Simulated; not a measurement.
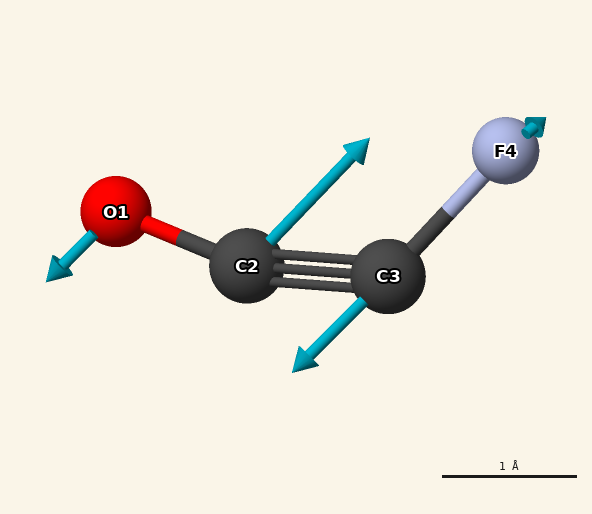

Arrows show the forces on the atoms, 0.3 Å of arrow for 1 eV/Å; forces under a tenth of the largest aren't drawn. The species is neutral and a spin doublet. Level of theory: B3LYP-D4/def2-TZVPP.

On which atom is the force largest, and how large is it?

Answer. On C2: 3.66 eV/Å.

Which bond do the forces act along most?

Answer. C2–C3, now 1.340 Å: the forces pull its atoms together, so a first step downhill shortens it.

List the force components in the frame of the picture (x right, y up, z towards the viewer), in eV/Å.

```
atom     Fx     Fy     Fz
  O1  −1.20  −1.21  −0.34
  C2   2.49   2.60   0.69
  C3  −1.80  −1.81   0.04
  F4   0.51   0.42  −0.39
```

The run behind this (4 atoms in its input) took 4.4 s (wall time) on 2 threads (processor not recorded). The program was a development build.
